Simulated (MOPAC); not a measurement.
# SnHIF2 (SMILES [F][SnH]([F])[I]) at 5 levels

We compute a comparison of 5 runs (AM1, PM3, PM6, PM6-D3H4, PM7) of SnHIF2. 

The calculation is run with MOPAC 23.2.5.

## Step 1: Starting point

The species is SnHIF2 (5 atoms), meant as a singlet with charge 0. SMILES: `[F][SnH]([F])[I]`. The shape comes from GFN2-xTB, which is rough for such elements, and wasn't checked as a minimum.

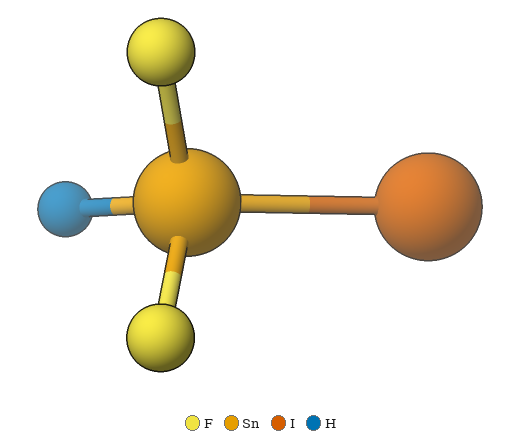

Viewed from a chosen angle; fluorine yellow, tin amber, iodine orange, hydrogen blue.

## Step 2: Energy and gradient at AM1 (run 1)

The input, calc.mop:

```
AM1 DISP GRADIENTS BONDS 1SCF AUX(PRECISION=6) THREADS=1
gradient of F2HISn

F -0.098950 1 -0.897120 1 1.679990 1
Sn 0.176270 1 -0.026170 1 -0.039910 1
F 0.022840 1 1.866600 1 0.394230 1
I -1.909500 1 -0.644290 1 -1.563110 1
H 1.809350 1 -0.299020 1 -0.471200 1
```

Run with:

```bash
mopac calc.mop
```

calc.out:

```text
MOPAC v23.2.5
AM1 CALCULATION RESULTS
[...]
           Empirical Formula: H F2 Sn I  =     5 atoms
      MOLECULAR POINT GROUP   :   Cs
[...]
     SCF FIELD WAS ACHIEVED
[...]
                              SUM =       -107.18558 KCAL/MOL = FINAL HEAT OF FORMATION
          TOTAL ENERGY            =      -1398.69719 EV
          ELECTRONIC ENERGY       =      -2580.77521 EV
          CORE-CORE REPULSION     =       1182.07802 EV
          COSMO AREA              =        130.64 SQUARE ANGSTROMS
          COSMO VOLUME            =        123.38 CUBIC ANGSTROMS
          GRADIENT NORM           =         86.25643          =       38.57505 PER ATOM
          IONIZATION POTENTIAL    =         10.213163 EV
          HOMO LUMO ENERGIES (EV) =        -10.213 -1.943
          NO. OF FILLED LEVELS    =         13
          MOLECULAR WEIGHT        =        284.5992         POINT GROUP:  Cs
[...]
                             CARTESIAN COORDINATES
   1    F       -0.098950000    -0.897120000     1.679990000
   2   Sn        0.176270000    -0.026170000    -0.039910000
   3    F        0.022840000     1.866600000     0.394230000
   4    I       -1.909500000    -0.644290000    -1.563110000
   5    H        1.809350000    -0.299020000    -0.471200000
           Empirical Formula: H F2 Sn I  =     5 atoms
      MOLECULAR POINT GROUP   :   Cs
[...]
              NET ATOMIC CHARGES AND DIPOLE CONTRIBUTIONS
  ATOM NO.   TYPE          CHARGE      No. of ELECS.   s-Pop       p-Pop
    1          F          -0.671017        7.6710     1.88687     5.78415
    2         Sn           2.050625        1.9494     1.05151     0.89786
    3          F          -0.670876        7.6709     1.88696     5.78391
    4          I          -0.361703        7.3617     1.97307     5.38863
    5          H          -0.347029        1.3470     1.34703
 DIPOLE           X         Y         Z       TOTAL
 POINT-CHG.     2.283    -1.763    -3.577     4.595
 HYBRID         0.678     0.809     1.803     2.089
 SUM            2.961    -0.954    -1.774     3.582
[...]
 * JOB ENDED NORMALLY *
[...]
```

Run time: 0.04 s. Hardware: 1 thread of Arm Neoverse N1, shared host.

## Step 3: Energy and forces at PM3 (run 2)

The input, job.mop:

```
DISP BONDS GRADIENTS 1SCF PM3 AUX(PRECISION=6) T=10M THREADS=1
F2HISn gradient

F     -0.098950 +1    -0.897120 +1     1.679990 +1
Sn     0.176270 +1    -0.026170 +1    -0.039910 +1
F      0.022840 +1     1.866600 +1     0.394230 +1
I     -1.909500 +1    -0.644290 +1    -1.563110 +1
H      1.809350 +1    -0.299020 +1    -0.471200 +1
```

Run with:

```bash
mopac job.mop
```

job.out:

```text
MOPAC v23.2.5
PM3 CALCULATION RESULTS
[...]
           Empirical Formula: H F2 Sn I  =     5 atoms
      MOLECULAR POINT GROUP   :   Cs
[...]
     SCF FIELD WAS ACHIEVED
[...]
                              SUM =        -98.45037 KCAL/MOL = FINAL HEAT OF FORMATION
          TOTAL ENERGY            =      -1267.71580 EV
          ELECTRONIC ENERGY       =      -2441.43405 EV
          CORE-CORE REPULSION     =       1173.71825 EV
          COSMO AREA              =        130.64 SQUARE ANGSTROMS
          COSMO VOLUME            =        123.38 CUBIC ANGSTROMS
          GRADIENT NORM           =         52.88312          =       23.65005 PER ATOM
          IONIZATION POTENTIAL    =         11.231688 EV
          HOMO LUMO ENERGIES (EV) =        -11.232 -4.108
          NO. OF FILLED LEVELS    =         13
          MOLECULAR WEIGHT        =        284.5992         POINT GROUP:  Cs
[...]
                             CARTESIAN COORDINATES
   1    F       -0.098950000    -0.897120000     1.679990000
   2   Sn        0.176270000    -0.026170000    -0.039910000
   3    F        0.022840000     1.866600000     0.394230000
   4    I       -1.909500000    -0.644290000    -1.563110000
   5    H        1.809350000    -0.299020000    -0.471200000
           Empirical Formula: H F2 Sn I  =     5 atoms
      MOLECULAR POINT GROUP   :   Cs
[...]
              NET ATOMIC CHARGES AND DIPOLE CONTRIBUTIONS
  ATOM NO.   TYPE          CHARGE      No. of ELECS.   s-Pop       p-Pop
    1          F          -0.350927        7.3509     1.67219     5.67873
    2         Sn           1.016518        2.9835     1.09663     1.88685
    3          F          -0.351017        7.3510     1.67247     5.67855
    4          I          -0.234648        7.2346     1.32164     5.91300
    5          H          -0.079926        1.0799     1.07993
 DIPOLE           X         Y         Z       TOTAL
 POINT-CHG.     2.446    -0.922    -1.749     3.145
 HYBRID        -0.037     0.219     0.466     0.516
 SUM            2.409    -0.703    -1.283     2.818
[...]
 * JOB ENDED NORMALLY *
[...]
```

Run time: 0.04 s. Hardware: 1 thread of Arm Neoverse N1, shared host.

Run 3 isn't shown in full; the table further down has it.

## Step 4: Energy and gradient at PM6-D3H4 (run 4)

The input, input.mop:

```
PM6-D3H4 1SCF BONDS GRADIENTS DISP THREADS=1 AUX(PRECISION=6)
F2HISn charge 0

F     -0.098950 1    -0.897120 1     1.679990 1
Sn     0.176270 1    -0.026170 1    -0.039910 1
F      0.022840 1     1.866600 1     0.394230 1
I     -1.909500 1    -0.644290 1    -1.563110 1
H      1.809350 1    -0.299020 1    -0.471200 1
```

Run with:

```bash
mopac input.mop
```

input.out:

```text
MOPAC v23.2.5
PM6-D3H4 CALCULATION RESULTS
[...]
           Empirical Formula: H F2 Sn I  =     5 atoms
      MOLECULAR POINT GROUP   :   Cs
[...]
     SCF FIELD WAS ACHIEVED
[...]
                              SUM =       -128.53520 KCAL/MOL = FINAL HEAT OF FORMATION
          TOTAL ENERGY            =      -1280.71838 EV
          ELECTRONIC ENERGY       =      -2429.22923 EV
          CORE-CORE REPULSION     =       1148.51085 EV
          COSMO AREA              =        130.64 SQUARE ANGSTROMS
          COSMO VOLUME            =        123.38 CUBIC ANGSTROMS
          GRADIENT NORM           =         42.10112          =       18.82819 PER ATOM
          IONIZATION POTENTIAL    =         10.472047 EV
          HOMO LUMO ENERGIES (EV) =        -10.472 -2.062
          NO. OF FILLED LEVELS    =         13
          MOLECULAR WEIGHT        =        284.5992         POINT GROUP:  Cs
[...]
                             CARTESIAN COORDINATES
   1    F       -0.098950000    -0.897120000     1.679990000
   2   Sn        0.176270000    -0.026170000    -0.039910000
   3    F        0.022840000     1.866600000     0.394230000
   4    I       -1.909500000    -0.644290000    -1.563110000
   5    H        1.809350000    -0.299020000    -0.471200000
           Empirical Formula: H F2 Sn I  =     5 atoms
      MOLECULAR POINT GROUP   :   Cs
[...]
              NET ATOMIC CHARGES AND DIPOLE CONTRIBUTIONS
  ATOM NO.   TYPE          CHARGE      No. of ELECS.   s-Pop       p-Pop       d-Pop
    1          F          -0.524527        7.5245     1.97627     5.54825
    2         Sn           1.362177        2.6378     1.14666     1.49116
    3          F          -0.524550        7.5246     1.97632     5.54823
    4          I          -0.272108        7.2721     1.97622     5.29368     0.00221
    5          H          -0.040992        1.0410     1.04099
 DIPOLE           X         Y         Z       TOTAL
 POINT-CHG.     3.485    -1.713    -3.351     5.129
 HYBRID        -0.994     0.245     0.433     1.112
 SUM            2.491    -1.468    -2.918     4.107
[...]
 * JOB ENDED NORMALLY *
[...]
```

Run time: 0.04 s. Hardware: 1 thread of Arm Neoverse N1, shared host.

## Step 5: Energy and forces at PM7 (run 5)

The input, job.mop:

```
PM7 1SCF DISP GRADIENTS BONDS AUX(PRECISION=9) THREADS=1
F2HISn, PM7

F -0.098950 1 -0.897120 1 1.679990 1
Sn 0.176270 1 -0.026170 1 -0.039910 1
F 0.022840 1 1.866600 1 0.394230 1
I -1.909500 1 -0.644290 1 -1.563110 1
H 1.809350 1 -0.299020 1 -0.471200 1
```

Run with:

```bash
mopac job.mop
```

job.out:

```text
MOPAC v23.2.5
PM7 CALCULATION RESULTS
[...]
           Empirical Formula: H F2 Sn I  =     5 atoms
      MOLECULAR POINT GROUP   :   Cs
[...]
     SCF FIELD WAS ACHIEVED
[...]
                              SUM =       -111.09298 KCAL/MOL = FINAL HEAT OF FORMATION
          TOTAL ENERGY            =      -1259.24937 EV
          ELECTRONIC ENERGY       =      -2395.05941 EV
          CORE-CORE REPULSION     =       1135.81004 EV
          COSMO AREA              =        130.64 SQUARE ANGSTROMS
          COSMO VOLUME            =        123.38 CUBIC ANGSTROMS
          GRADIENT NORM           =        268.26609          =       119.97224 PER ATOM
          IONIZATION POTENTIAL    =          9.763223 EV
          HOMO LUMO ENERGIES (EV) =         -9.763 -0.460
          NO. OF FILLED LEVELS    =         13
          MOLECULAR WEIGHT        =        284.5992         POINT GROUP:  Cs
[...]
                             CARTESIAN COORDINATES
   1    F       -0.098950000    -0.897120000     1.679990000
   2   Sn        0.176270000    -0.026170000    -0.039910000
   3    F        0.022840000     1.866600000     0.394230000
   4    I       -1.909500000    -0.644290000    -1.563110000
   5    H        1.809350000    -0.299020000    -0.471200000
           Empirical Formula: H F2 Sn I  =     5 atoms
      MOLECULAR POINT GROUP   :   Cs
[...]
              NET ATOMIC CHARGES AND DIPOLE CONTRIBUTIONS
  ATOM NO.   TYPE          CHARGE      No. of ELECS.   s-Pop       p-Pop       d-Pop
    1          F          -0.564017        7.5640     1.96534     5.59868
    2         Sn           1.303454        2.6965     0.78119     1.91536
    3          F          -0.563967        7.5640     1.96540     5.59857
    4          I          -0.248624        7.2486     1.87736     5.36828     0.00299
    5          H           0.073153        0.9268     0.92685
 DIPOLE           X         Y         Z       TOTAL
 POINT-CHG.     4.226    -2.125    -4.168     6.305
 HYBRID        -0.724     0.884     1.830     2.157
 SUM            3.502    -1.241    -2.338     4.390
[...]
 * JOB ENDED NORMALLY *
[...]
```

It took 0.32 s on 1 thread of Arm Neoverse N1, shared host.

## Step 6: All runs side by side

```
run     level  heat of formation (kcal/mol)  dipole moment (D)  HOMO energy (eV)  LUMO energy (eV)  wall time
  1       AM1                       -107.19               3.58            -10.21             -1.94     0.04 s
  2       PM3                        -98.45               2.82            -11.23             -4.11     0.04 s
  3       PM6                       -128.06               4.11            -10.47             -2.06     0.04 s
  4  PM6-D3H4                       -128.54               4.11            -10.47             -2.06     0.04 s
  5       PM7                       -111.09               4.39             -9.76             -0.46     0.32 s
```

## Step 7: Summary of results

```
                                        quantity            value
                             run 5: total energy     -46.27656 Eh
                            run 5: dipole moment           4.39 D
                              run 5: HOMO energy         -9.76 eV
                              run 5: LUMO energy         -0.46 eV
                            run 5: HOMO–LUMO gap          9.30 eV
                        run 5: dispersion energy     -0.87 kJ/mol
run 5: heat of formation at this unrelaxed shape  -111.1 kcal/mol
                 run 5: largest force on an atom       8.460 eV/Å
```

The dipole moment runs from 2.82 D (PM3) to 4.39 D (PM7). The HOMO–LUMO gap runs from 7.12 eV (PM3) to 9.30 eV (PM7). All runs together took 0.48 s, the longest 0.32 s.
